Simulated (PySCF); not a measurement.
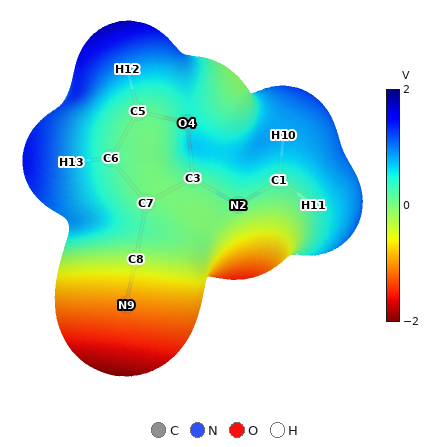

Figure 1: C₆H₄N₂O. The molecular electrostatic potential painted on the density surface at 0.002 e/bohr³, seen at a tilt; the colour scale runs from red (negative) to blue (positive).

Geometry: GFN2-xTB.

Method: PBE0/pcSseg-1, SCF density, gas phase, non-relativistic in PySCF 2.14.0.

Input

```
{"job": {"kind": "nmr", "xc": "PBE0", "basis": "pcSseg-1"}, "charge": 0, "multiplicity": 1}
C     -1.739037    -0.994567     1.710296
N     -1.145608     0.008337     1.214629
C     -0.228214    -0.089018     0.227146
O      0.155007    -1.263290    -0.342309
C      1.071315    -0.976135    -1.276279
C      1.310951     0.360721    -1.345543
C      0.467543     0.954260    -0.367160
C      0.361733     2.319652    -0.065744
N      0.303504     3.443417     0.151567
H     -1.579315    -2.028551     1.403293
H     -2.454511    -0.804948     2.495189
H      1.481543    -1.800367    -1.826312
H      1.990701     0.870976    -1.996502
```

Launched as:

```sh
OMP_NUM_THREADS=1 python probes_run.py task.json out
```

> Which sites attract a positive test charge, and which a negative one?

A positive charge is drawn to the negative regions and a negative charge to the positive ones. The most negative region (about −1.9 V, or −44 kcal/mol for a unit charge) lies over N9, the most positive (about +1.7 V, or +39 kcal/mol for a unit charge) over H12. N9 is a likely acceptor of a hydrogen bond.

Cost: the PBE0/pcSseg-1 NMR shielding run behind this (13 atoms in its input) took 99 s (wall time) on one thread of Intel Xeon at 2.7 GHz, with a peak memory of 0.88 GiB. The host was shared with other jobs, which can slow a run.
